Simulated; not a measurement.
# Work function of Al(331)

A slab of Al(331) between vacuum on both sides (PBE, 22 × 10 k-points in the plane). The curve is the electrostatic potential energy of an electron, averaged over planes parallel to the surface; zero is the Fermi level.

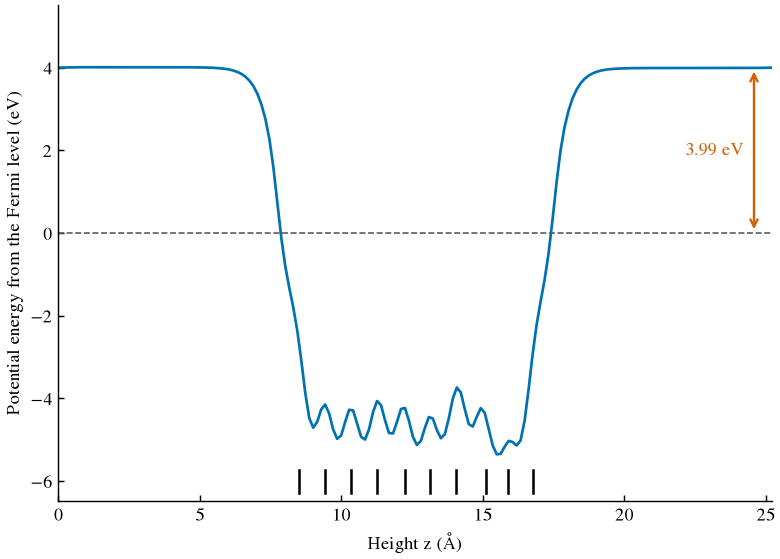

Away from the slab the potential is flat, and its height above the Fermi level is the work function: 3.99 eV on the upper face and 4.01 eV on the lower one. The ticks at the foot mark the ten atomic layers, 8.3 Å from the first to the last. Near the lower face the layers keep the bulk's spacing, near the upper one they are relaxed. Near the atoms the curve depends on how their cores are smoothed; only its flat parts count here.

Unless a measurement is named, the values are calculated.

Cost of the run (SCF and DOS, PBE, Al, 10 atoms, k-mesh 22×10×1, cutoff 420 eV): 80 s of wall time on 2 threads of Intel Xeon 6975P-C (Granite Rapids), shared host.
